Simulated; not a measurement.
The calculation's input:

```
crystal:
  periodic: [false, false, false]
  atoms:
    - symbol: C
      position_ang: [-0.912980, -0.131503, 0.906038]
    - symbol: B
      position_ang: [1.106952, 0.147039, -1.193931]
    - symbol: F
      position_ang: [1.665826, 0.263499, -2.383181]
    - symbol: F
      position_ang: [1.894969, 0.134364, -0.133240]
    - symbol: Se
      position_ang: [-0.812136, 0.000825, -1.038552]
    - symbol: H
      position_ang: [-1.976418, -0.223358, 1.159364]
    - symbol: H
      position_ang: [-0.500600, 0.771506, 1.371389]
    - symbol: H
      position_ang: [-0.373414, -1.019370, 1.256214]
basis:
  gaussian: {orbitals: def2-TZVPD}
total_charge: 0
hamiltonian: {xc: pbe0}
output: {forces: true, orbitals: {seedname: orbitals}}
```

Run with:

```sh
dft run input.yaml --threads 2 --pin off --max-ram 5220MiB --events-out events.jsonl --progress --plain --runs-dir runs
```

Geometry: PBE0-D4/def2-SVP.

Computed with isolated molecule in a Gaussian basis; Kohn-Sham density functional theory, functional PBE0.

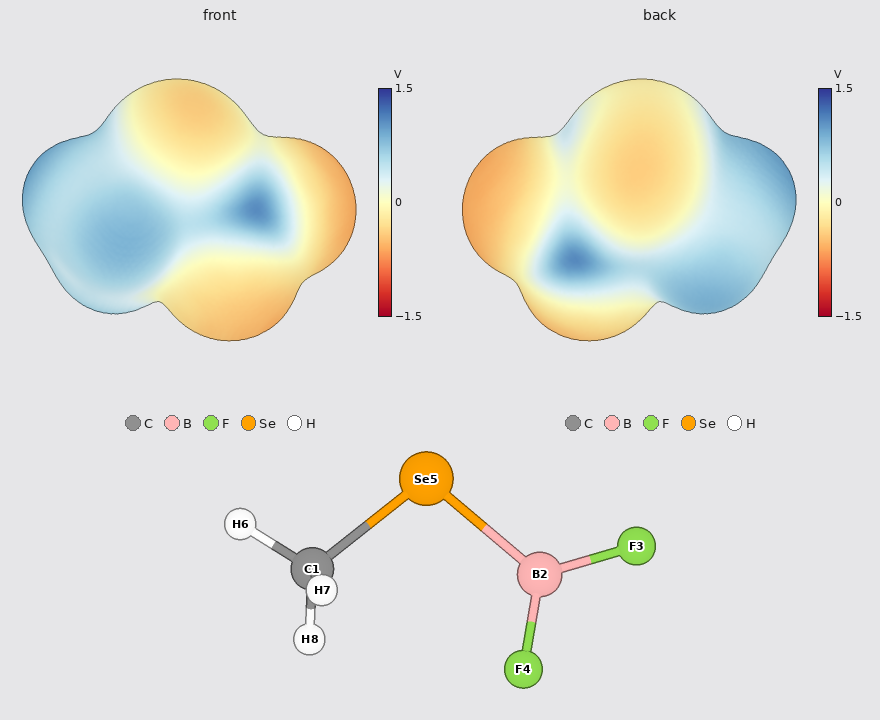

CH3BF2Se (SMILES C[Se]B(F)F). The electrostatic potential painted on the density surface at 0.001 e/bohr³, seen from the front and from behind; the colour scale runs from red (negative) to blue (positive). The bare structure is drawn below in the same view.

> Which sites attract a positive test charge, and which a negative one?

A positive charge is drawn to the negative regions and a negative charge to the positive ones. The most negative region (about −0.6 V) lies over F3 and F4, the most positive (about +1.0 V) over B2.

Timing: the run behind this (8 atoms in its input) took 7.8 s of wall time on 2 threads of Arm Neoverse V2. The host was shared, so the time is rough. The program was a development build.
